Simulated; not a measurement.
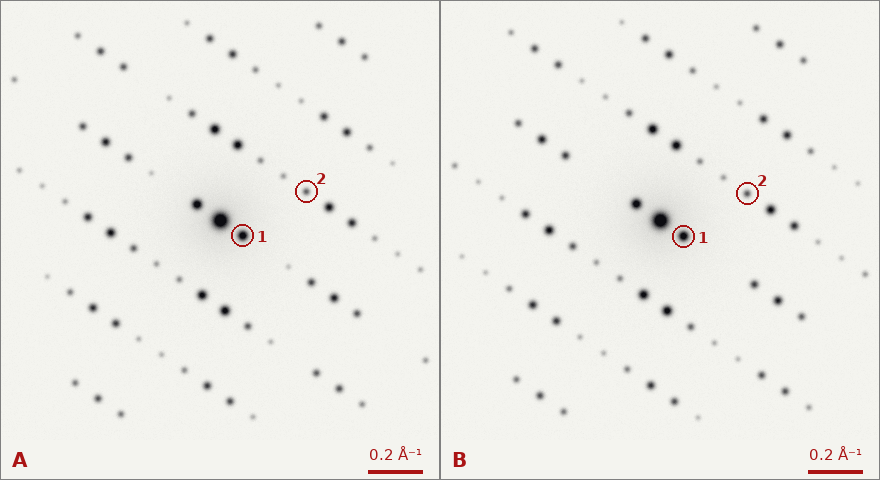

Kinematic electron diffraction patterns (300 kV, B = 0.5 Å², same scale) along [010] of the run's own cell, for the start and the end of one relaxation of ThSb2 with DFT LDA, scalar-relativistic, plane waves, PAW. k mesh 8×8×4. The start is a generated model structure, and the relaxation ends in the nearest stationary point of its symmetry, not necessarily the ground state. Spot 1 is 0 0 -1 and spot 2 is -1 0 -2 in both.

Start structure:

```yaml
crystal:
  lattice:
    - [4.33574, 0.00000, 0.00000]
    - [-2.16787, 3.75486, 0.00000]
    - [0.00000, 0.00000, 9.31158]
  atoms:
    - { symbol: Th, position: [0.00000, 0.00000, 0.00000] }
    - { symbol: Sb, position: [0.33333, 0.66667, 0.19939] }
    - { symbol: Sb, position: [0.66667, 0.33333, 0.80061] }
```

Question: Which pattern belongs to the start structure, and which to the relaxed one?

Answer: B is the start: its cell gives d(1) = 9.312 Å, d(2) = 2.923 Å and an angle of 51.1°. A is the relaxed structure, with d(1) = 9.622 Å (+3.3 %), d(2) = 2.930 Å (+0.2 %) and 52.5°.

Question: Summarise the relaxation behind the change.

Answer: The volume changed by +0.0 % to 50.53 Å³ an atom; with the mean shift removed, the atoms moved by up to 0.04 Å relative to the cell; the space group stayed P-3m1 (No. 164); the free energy fell by 3.2 meV an atom. Relaxed cell: a = 4.265 Å, b = 4.265 Å, c = 9.622 Å, α = 90.00°, β = 90.00°, γ = 120.00°.

Cost: the LDA fixed-volume relaxation behind this (3 atoms in its input) took 40 s of wall time on 4 threads (processor not recorded). Launch command: `dft run input.yaml --threads 4 --pin off --max-ram 4096MiB --backend cpu --events-out ev --progress --plain --runs-dir out`. The program was a development build.
